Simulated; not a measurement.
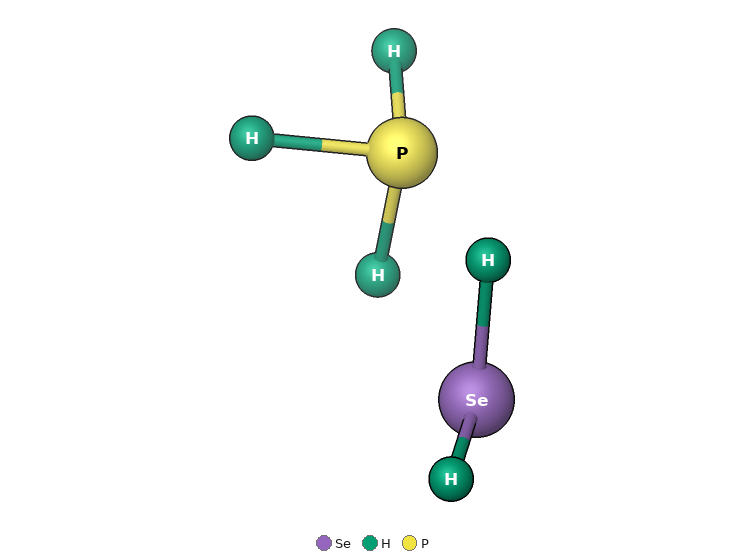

Geometry: a pair of rigid molecules at a changed separation. Level of theory: RKS PBE-D4/def2-TZVPPD.

Computed properties:

The species is H5PSe (`P.[SeH2]`).
- dispersion correction: −10.0 kJ/mol

The PBE-D4/def2-TZVPPD run behind this (7 atoms in its input) took 2.2 s on 2 threads (processor not recorded). The program was a development build.
